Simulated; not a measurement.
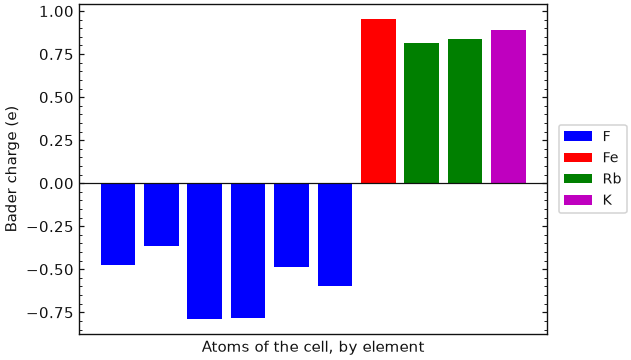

(Drawn from a calculation with the program.)

Bader charges of the atoms (positive: electrons lost).

Input of the run:

```
crystal:
  lattice:
    - [7.668801, -0.447237, -0.043179]
    - [0.375624, 4.519858, 0.032483]
    - [-0.749236, -0.896227, 5.718109]
  atoms:
    - { symbol: Fe, position: [0.270536, 0.940436, 0.4833] }
    - { symbol: F, position: [0.109246, 0.351622, 0.51186] }
    - { symbol: F, position: [0.004895, 0.05021, 0.326134] }
    - { symbol: F, position: [0.653644, 0.892727, 0.919939] }
    - { symbol: F, position: [0.655697, 0.299073, 0.139111] }
    - { symbol: F, position: [0.079455, 0.594532, 0.309275] }
    - { symbol: F, position: [0.136189, 0.957549, 0.101724] }
    - { symbol: Rb, position: [0.368312, 0.517945, 0.883158] }
    - { symbol: Rb, position: [0.683575, 0.855195, 0.414861] }
    - { symbol: K, position: [0.889568, 0.442227, 0.877745] }
kpoints:
  mp_grid: { grid: [3, 4, 3], shift: [0.0, 0.5, 0.0] }
magnetization:
  spin_polarized: false
scf:
  occupations: { method: fermi_dirac }
  lower_state_search: "off"
  max_iter: 200
hamiltonian:
  pseudopotentials: { kind: paw }
  xc: rpbe
  hubbard:
    projectors: all-electron-ortho-atomic
    sites: [{ species: Fe, l: d, u_eff: 3.55 }]
basis:
  ecutwfc: 420
  fft_grid_basis: typed
output:
  forces: true
  stress: true
  eigenvalues: true
  bader: true
  populations: true
  elf: true
  write_potential: true
  volumetric_format: npy
  dos:
    e_range: [-12, 8]
    de: 0.05
    projected: { site_lists: { F: [F], Fe: [Fe], K: [K], Rb: [Rb] } }
checkpoint:
  read: saved_state
```

Q: Which way does charge flow, and how much?

A: The Bader charges are Fe +0.95 e, K +0.89 e, Rb +0.83 e and F from −0.79 to −0.36 e. Summed over the cell, Rb gives up most (1.7 e) and F takes most (3.5 e).

Q: Are all F atoms alike?

A: The charges of the F atoms differ by up to 0.43 e, so they sit on unlike sites.

The atoms aren't at rest in this cell (largest force 8.0 eV/Å), so the relaxed material can differ.

Timing: the run behind this (10 atoms in its input) took 2.4 min (wall time) on 2 threads (processor not recorded). The program was a development build.
